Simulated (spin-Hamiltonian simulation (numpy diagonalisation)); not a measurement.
# EPR of tetrahedral Co²⁺ as the crystal turns

Each point is a computed resonance of high-spin Co²⁺ in a tetrahedral site at 9.5 GHz for one direction of the field in the zx plane; larger points absorb more strongly. Spin S = 3/2; g = 2.2868; D = −29300 MHz; E = −5540 MHz. Nuclei are left out.

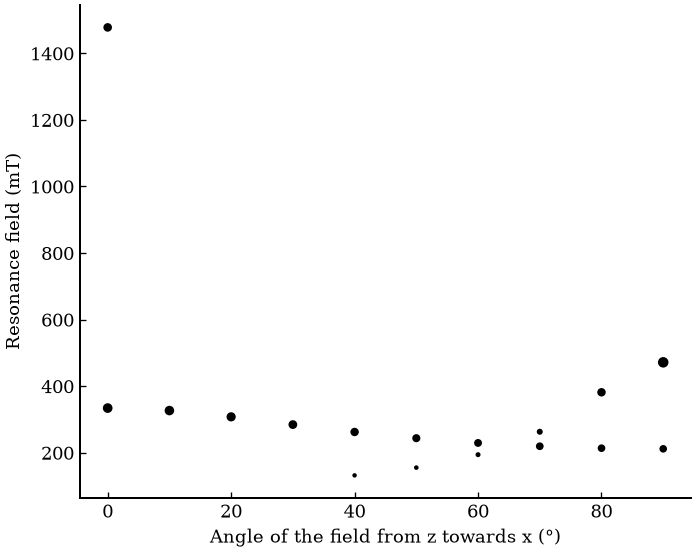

A spin of 3/2 has three allowed transitions in a strong field. With the field along z the lines run from 334.1 to 1477.8 mT.
